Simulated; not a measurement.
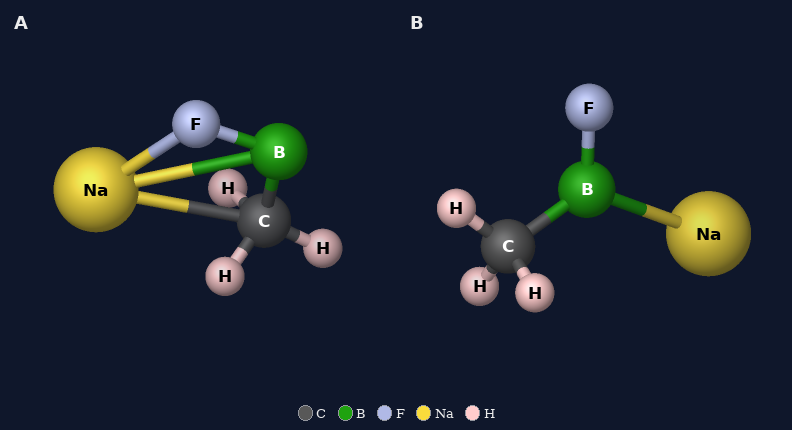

2 stationary structures of one formula. Geometries: PBE0-D4/def2-TZVP. Electronic energies: PBE-D4/def2-TZVPP, without zero-point energy. No frequency run is at hand to confirm each as a minimum. Each is one conformer, not always the lowest.

Which structure is the most stable?

Answer. B is lowest (C1); A lies 1.201 eV above it (Cs).

Timing: of two timed runs behind this (PBE-D4/def2-TZVPP; inputs of 7 atoms), the shorter took 1.6 s of wall time and the longer 2 s, on 2 threads of Arm Neoverse V2. The hosts were shared with other jobs. The program was a development build.
